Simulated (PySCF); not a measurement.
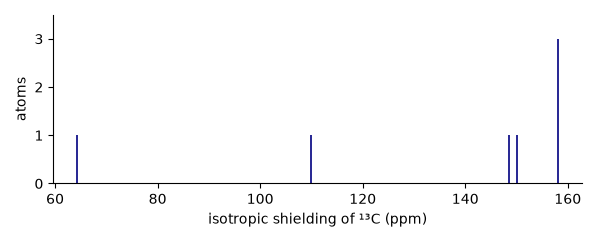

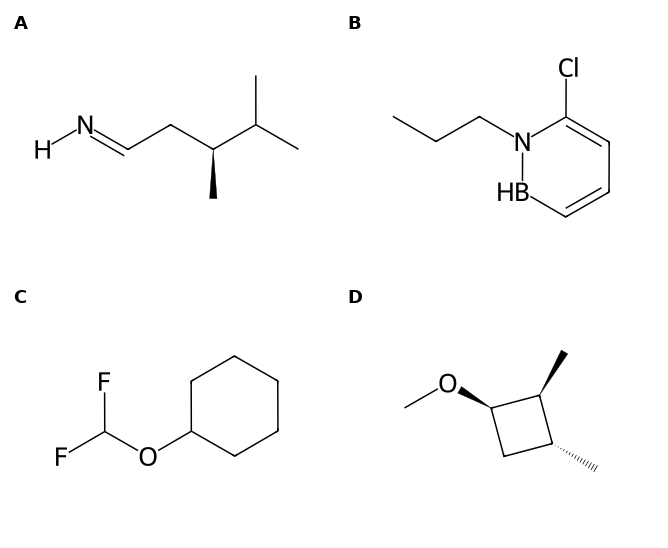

The sticks are computed shieldings of one of the molecules, for one fixed geometry (GFN2-xTB) with near-equal lines merged to their mean. Low shielding means a high chemical shift. Method: GIAO PBE0/pcSseg-1 NMR shielding, non-relativistic, gas phase (PySCF 2.14.0).

> Which molecule gives this pattern?

C, `FC(F)OC1CCCCC1`. Its 7 C atoms give lines at 64.3, 109.9, 148.5, 150.1, 158.0 (3 atoms) ppm.

The geometry is semi-empirical. Around B such bond lengths and angles can be off by a tenth of an ångström or more and by several degrees, and values that hang on the shape move with them.

Run times: 4 timed runs behind this (PBE0/pcSseg-1 NMR shielding; inputs of 21 to 23 atoms) took 36 to 50 s of wall time each, on one thread (processor not recorded).
